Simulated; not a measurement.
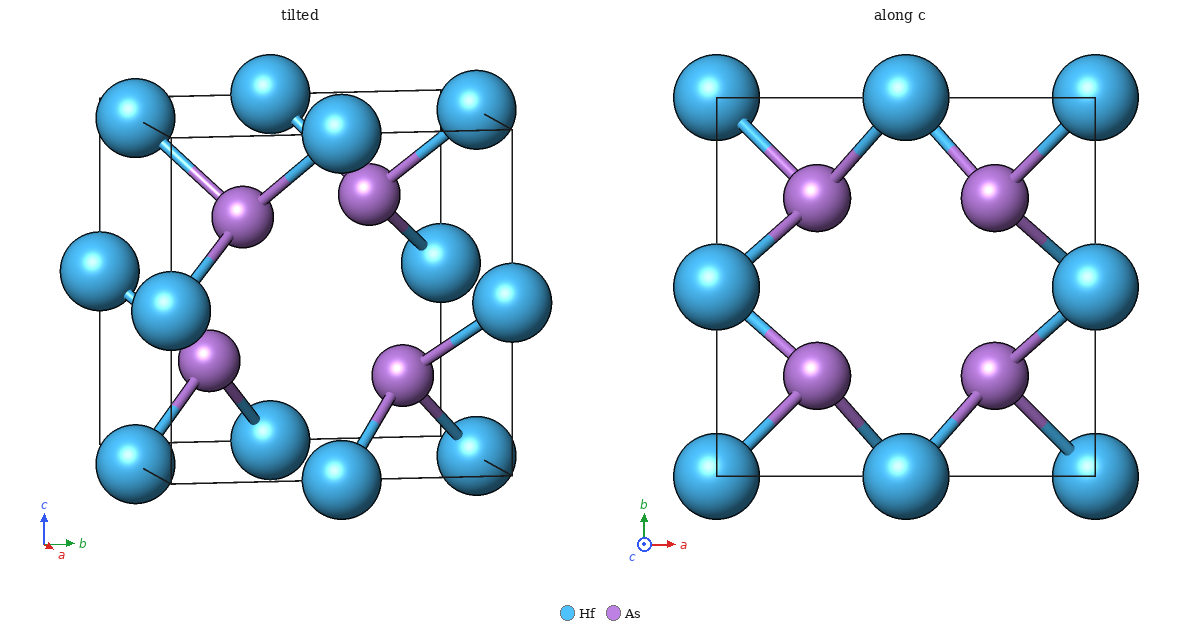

Ball-and-stick representation of a periodic structure, projected slightly off an axis and along the c axis. The wireframe shows the conventional unit cell. Cell: a = 5.87 Å, b = 5.87 Å, c = 5.87 Å, α = 90.00°, β = 90.00°, γ = 90.00°.

It goes back to a structure type filled with these elements by a generator (whether the compound takes this form wasn't checked). Earlier steps of the study may have refined or changed the cell and positions. It was run through an electronic-structure code as a DFT input.

**Explain the picture.**

Chemical formula Hf$_{3}$As$_{4}$. Space group: P-43m (No. 215). Lattice: primitive cubic. In the cell are 3 Hf, 4 As, which makes 1 formula unit. Each Hf has four As in a distorted tetrahedral arrangement at about 2.6 Å. Each As atom has three Hf in a trigonal pyramidal arrangement at about 2.6 Å around it. The bonds build a three-dimensional framework.

The calculation: DFT PBE, scalar-relativistic, plane waves, PAW, with a cutoff energy of 420 eV, a 6×6×6 sampling of the Brillouin zone, Gaussian smearing of 0.02 eV, no spin polarisation.

**Is it conducting or gapped at this level?**

A semiconductor at this level, with a gap of 1.03 eV, indirect.

**What are the atomic charges by Bader's partition?**

Hf +1.68 e; As -1.26 e.

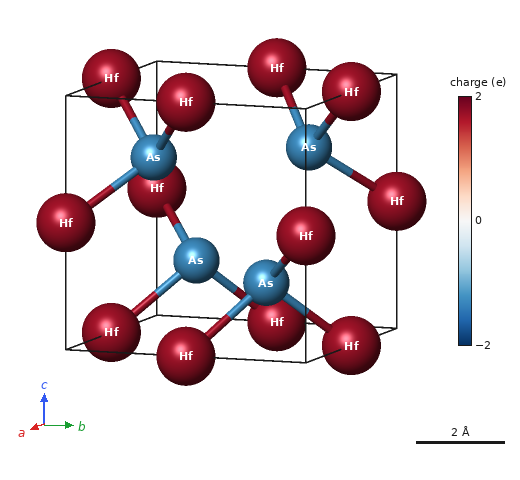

The atoms coloured by those charges. The run's cell of 7 atoms is drawn.

**Is the structure relaxed at this level of theory?**

Yes. All forces vanish to within 0.01 eV/Å. The pressure is 0.0 GPa, close to zero.

Run time: the PBE single point behind this (7 atoms in its input) needed 5.1 min on one thread of Arm Neoverse V1, with a peak memory of 1 GiB. Command: `dft run input.yaml --threads 1 --pin off --max-ram 2048MiB --backend cpu --events-out ev --progress --plain --runs-dir out`. The host was shared with other jobs. The program was a development build.
